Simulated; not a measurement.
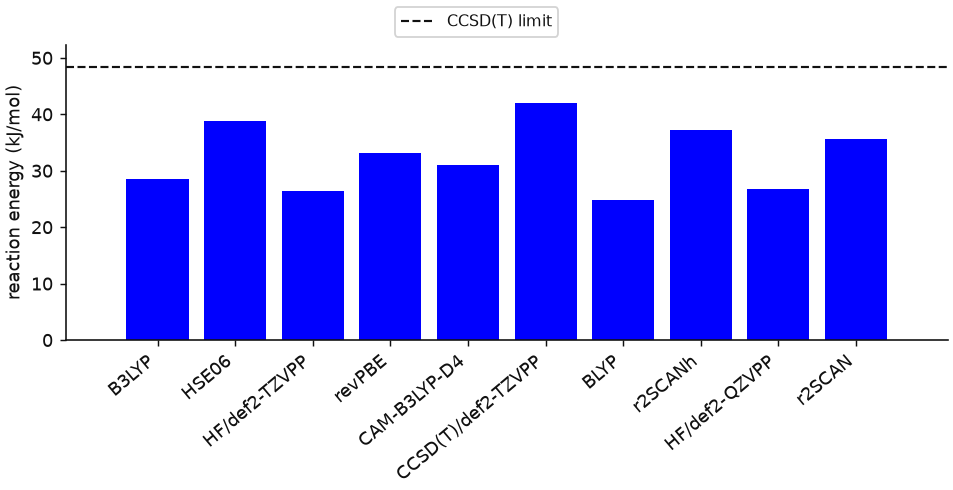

Electronic reaction energy of CH₆ClNSi (N[SiH2]CCl) + HF (F) → CH₆FNSi (N[SiH2]CF) + HCl (Cl) (SMILES in brackets) at several levels (functionals in def2-TZVPP unless a basis is named), isolated molecules at PBE0-D4 triple-zeta geometries, minima by their frequencies, no zero-point or thermal terms. The line is frozen-core CCSD(T) at the basis limit (MP2 extrapolated from triple and quadruple zeta, plus CCSD(T) less MP2 in a smaller set). No dispersion term is added to B3LYP, HSE06, revPBE, BLYP, r2SCANh and r2SCAN. The distance of CCSD(T)/def2-TZVPP to the limit includes basis error. The limit lies 6.4 kJ/mol from CCSD(T)/def2-TZVPP, so the line itself is uncertain by a part of that.

> What do zero-point energy and temperature add?

Zero-point change −3.6 kJ/mol; at 298.15 K and 1 bar the CCSD(T) limit plus thermal terms gives an enthalpy of reaction of 44.4 and a free energy of 42.7 kJ/mol (harmonic PBE0-D4 modes, ideal gas).

> Give the values.

```tsv
level	kJ/mol	less CCSD(T) limit
B3LYP	28.6	−19.8
HSE06	38.9	−9.5
HF/def2-TZVPP	26.4	−22.0
revPBE	33.2	−15.3
CAM-B3LYP-D4	31.0	−17.4
CCSD(T)/def2-TZVPP	42.0	−6.4
BLYP	24.8	−23.6
r2SCANh	37.3	−11.1
HF/def2-QZVPP	26.7	−21.8
r2SCAN	35.7	−12.8
CCSD(T) limit	48.4	0.0
```

Caveats: one conformer of each flexible molecule.
